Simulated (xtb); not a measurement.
**C2H6AlFS (SMILES [CH3][AlH][CH](F)S): levels of theory compared**

Aim: a comparison of 3 runs (GFN-FF, GFN2-xTB, GFN0-xTB) of C2H6AlFS. 

The results are computed with xtb 6.7.1.

5 further runs of the same task are left out: 1 that didn't finish, 4 set aside as unsound or not needed.

**1. Starting point**

C2H6AlFS has 11 atoms, charge 0, and is taken as a singlet. As SMILES, `[CH3][AlH][CH](F)S`. Geometry: optimised at GFN2-xTB. This is one conformer, not always the lowest.

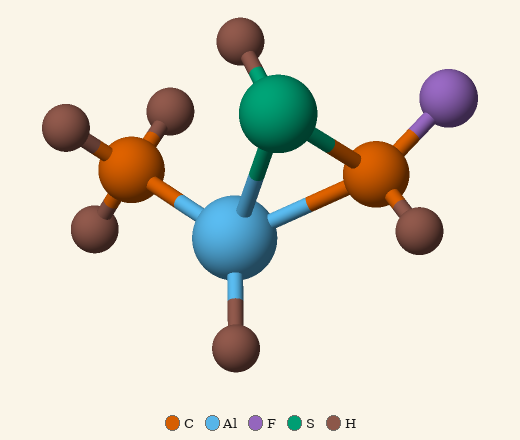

Viewed from a chosen angle; carbon orange, aluminium blue, fluorine purple, sulfur teal, hydrogen brown.

**2. Energy and forces at GFN-FF (run 1)**

The input, struc.xyz:

```xyz
11
start
C     -1.204281    -0.529718     1.324466
Al     0.500584     0.217735     0.654486
C      1.284959    -0.097797    -1.198433
F      1.197364    -0.960782    -2.256989
S      0.100649     1.352335    -1.487148
H     -1.481718    -1.447845     0.789788
H     -1.116895    -0.797132     2.382367
H     -2.064558     0.146255     1.248478
H      1.585960     1.060123     1.340926
H      2.269020     0.401375    -1.288028
H     -1.005684     0.598451    -1.489313
```

The run is started by

```
$ xtb struc.xyz --gfnff --grad > out.txt
```

Standard output:

```text
* xtb version 6.7.1
[...]
         ::                     SUMMARY                     ::
         :::::::::::::::::::::::::::::::::::::::::::::::::::::
         :: total energy              -1.236026858717 Eh    ::
         :: gradient norm              0.075179004361 Eh/a0 ::
         ::.................................................::
         :: bond energy               -1.262243742536 Eh    ::
         :: angle energy               0.011563455389 Eh    ::
         :: torsion energy             0.003501642423 Eh    ::
         :: repulsion energy           0.046524261441 Eh    ::
         :: electrostat energy        -0.030122940136 Eh    ::
         :: dispersion energy         -0.005105502045 Eh    ::
         :: HB energy                  0.000000000000 Eh    ::
         :: XB energy                  0.000000000000 Eh    ::
         :: bonded atm energy         -0.000144033253 Eh    ::
         :: external energy            0.000000000000 Eh    ::
         :: add. restraining           0.000000000000 Eh    ::
         :: total charge              -0.000000000000 e     ::
[...]
molecular dipole:
                 x           y           z       tot (Debye)
 q only:       -0.453       0.427       1.296       3.654
           -------------------------------------------------
          | TOTAL ENERGY               -1.236026858717 Eh   |
          | GRADIENT NORM               0.075179004361 Eh/α |
           -------------------------------------------------
########################################################################
[WARNING] Runtime exception occurred
-1- gfnff_setup: Could not read topology file.
########################################################################
[...]
```

Standard error:

```text
normal termination of xtb
```

Run time: 0.017 s. Hardware: 1 thread of Intel Xeon 6975P-C (Granite Rapids), shared host.

**3. Energy and forces at GFN2-xTB (run 2)**

The input, struc.xyz:

```xyz
11

C     -1.20428100    -0.52971800     1.32446600
Al     0.50058400     0.21773500     0.65448600
C      1.28495900    -0.09779700    -1.19843300
F      1.19736400    -0.96078200    -2.25698900
S      0.10064900     1.35233500    -1.48714800
H     -1.48171800    -1.44784500     0.78978800
H     -1.11689500    -0.79713200     2.38236700
H     -2.06455800     0.14625500     1.24847800
H      1.58596000     1.06012300     1.34092600
H      2.26902000     0.40137500    -1.28802800
H     -1.00568400     0.59845100    -1.48931300
```

The run is started by

```
$ xtb struc.xyz --grad --chrg 0 --gfn 2 --json > xtb.out 2> xtb.err
```

Standard output:

```text
* xtb version 6.7.1
[...]
          :  # basis functions                  38          :
[...]
          :  # electrons                        30          :
[...]
          :  Hamiltonian                  GFN2-xTB          :
[...]
          :  net charge                          0          :
          :  unpaired electrons                  0          :
[...]
   *** convergence criteria satisfied after 14 iterations ***
[...]
         ::                     SUMMARY                     ::
         :::::::::::::::::::::::::::::::::::::::::::::::::::::
         :: total energy             -16.354691075498 Eh    ::
         :: gradient norm              0.000275427108 Eh/a0 ::
         :: HOMO-LUMO gap              4.183457114847 eV    ::
         ::.................................................::
         :: SCC energy               -16.465864254184 Eh    ::
         :: -> isotropic ES            0.042428044568 Eh    ::
         :: -> anisotropic ES          0.000593661180 Eh    ::
         :: -> anisotropic XC         -0.005507221305 Eh    ::
         :: -> dispersion             -0.006203580442 Eh    ::
         :: repulsion energy           0.111173178687 Eh    ::
         :: add. restraining           0.000000000000 Eh    ::
         :: total charge              -0.000000000000 e     ::
         :::::::::::::::::::::::::::::::::::::::::::::::::::::
[...]
        15        2.0000           -0.3889297             -10.5833 (HOMO)
        16                         -0.2351905              -6.3999 (LUMO)
[...]
     #   Z          covCN         q      C6AA      α(0)
     1   6 C        3.609    -0.222    25.542     7.299
     2  13 Al       3.342     0.307    94.753    19.836
     3   6 C        3.493     0.043    21.514     6.900
     4   9 F        0.794    -0.241    11.664     4.034
     5  16 S        2.683    -0.195   149.353    20.569
     6   1 H        0.924     0.080     1.982     2.202
     7   1 H        0.924     0.058     2.226     2.333
     8   1 H        0.924     0.071     2.071     2.250
     9   1 H        0.883    -0.132     6.865     4.101
    10   1 H        0.922     0.062     2.171     2.304
    11   1 H        0.922     0.169     1.273     1.764
[...]
          | TOTAL ENERGY              -16.354691075498 Eh   |
          | GRADIENT NORM               0.000275427108 Eh/α |
          | HOMO-LUMO GAP               4.183457114847 eV   |
           -------------------------------------------------
[...]
```

Standard error:

```text
normal termination of xtb
```

It took 0.029 s on 1 thread of Intel Xeon 6975P-C (Granite Rapids), shared host.

**4. Energy and forces at GFN0-xTB (run 3)**

The input, .CHRG:

```
0
```

The input, .UHF:

```
0
```

The input, mol.coord:

```
$coord
     -2.275761267090     -1.001021943285      2.502878001379  c
      0.945966662370      0.411459517745      1.236799292402  al
      2.428220591373     -0.184809545810     -2.264710148714  c
      2.262690031486     -1.815614845470     -4.265091076293  f
      0.190199044717      2.555542778746     -2.810302426785  s
     -2.800041213928     -2.736030520909      1.492483016516  h
     -2.110625659964     -1.506361165175      4.502021158346  h
     -3.901449188405      0.276381894357      2.359281492621  h
      2.997030044611      2.003342128417      2.533982893390  h
      4.287826371298      0.758488823272     -2.434020160849  h
     -1.900467327918      1.130908489008     -2.814393683845  h
$end
```

The run is started by

```
$ xtb mol.coord --grad --gfn 0 > xtb.out
```

Standard output:

```text
* xtb version 6.7.1
[...]
          :  # basis functions                  44          :
[...]
          :  # electrons                        30          :
[...]
 Zeroth order Hamiltonian       ...        0 min,  0.000 sec (  9.882%)
[...]
         ::                     SUMMARY                     ::
         :::::::::::::::::::::::::::::::::::::::::::::::::::::
         :: total energy             -15.994821144826 Eh    ::
         :: gradient norm              0.027298258939 Eh/a0 ::
         :: HOMO-LUMO gap              4.033742149541 eV    ::
         ::.................................................::
         :: H0 energy                -16.037612829522 Eh    ::
         :: repulsion energy           0.117385915357 Eh    ::
         :: electrostat energy        -0.059053071759 Eh    ::
         :: -> Gsolv                   0.000000000000 Eh    ::
         ::    -> Gsasa                0.000000000000 Eh    ::
         ::    -> Gshift               0.000000000000 Eh    ::
         :: dispersion energy         -0.002771643886 Eh    ::
         :: short-range corr.         -0.012769515016 Eh    ::
         :: add. restraining           0.000000000000 Eh    ::
         :: total charge               0.000000000000 e     ::
         :::::::::::::::::::::::::::::::::::::::::::::::::::::
[...]
        15        2.0000           -0.3958341             -10.7712 (HOMO)
        16                         -0.2475968              -6.7375 (LUMO)
[...]
     #   Z          covCN         q      C6AA      α(0)
     1   6 c        3.609    -0.560    38.618     9.067
     2  13 al       3.342     0.281   140.247    23.061
     3   6 c        3.493    -0.017    24.910     7.472
     4   9 f        0.794    -0.229    11.587     3.921
     5  16 s        2.683    -0.011   138.967    19.876
     6   1 h        0.924     0.164     1.298     1.782
     7   1 h        0.924     0.157     1.347     1.815
     8   1 h        0.924     0.157     1.348     1.816
     9   1 h        0.883    -0.049     4.078     3.161
    10   1 h        0.922     0.067     2.122     2.278
    11   1 h        0.922     0.041     2.440     2.443
[...]
          | TOTAL ENERGY              -15.994821144826 Eh   |
          | GRADIENT NORM               0.027298258939 Eh/α |
          | HOMO-LUMO GAP               4.033742149541 eV   |
           -------------------------------------------------
[...]
```

Standard error:

```text
normal termination of xtb
```

It took 0.025 s on 1 thread of Intel Xeon 6975P-C (Granite Rapids), shared host.

**5. All runs side by side**

```tsv
run	level	energy (Eh)	dipole moment (D)	dispersion energy (kJ/mol)	largest force (eV/Å)	wall time
1	GFN-FF	-1.236027	3.65	-13.40	2.215	0.017 s
2	GFN2-xTB	-16.354691	3.05	-16.29	0.007	0.029 s
3	GFN0-xTB	-15.994821	3.03	-7.28	1.019	0.025 s
```

**6. Results**

| quantity | value |
| --- | --- |
| run 3: total energy | -15.99482 Eh |
| run 3: dipole moment | 3.03 D |
| run 3: HOMO energy | -10.77 eV |
| run 3: LUMO energy | -6.74 eV |
| run 3: HOMO–LUMO gap | 4.03 eV |
| run 3: dispersion energy | -7.28 kJ/mol |
| run 3: largest force on an atom | 1.019 eV/Å |
| run 3: mean polarisability (D4 model) | 76.7 bohr³ |

The dipole moment (its size) runs from 3.03 D (GFN0-xTB) to 3.65 D (GFN-FF). Force-field and semi-empirical energies have zeros of their own, so their totals don't compare. All runs together took 0.071 s, the longest 0.029 s.
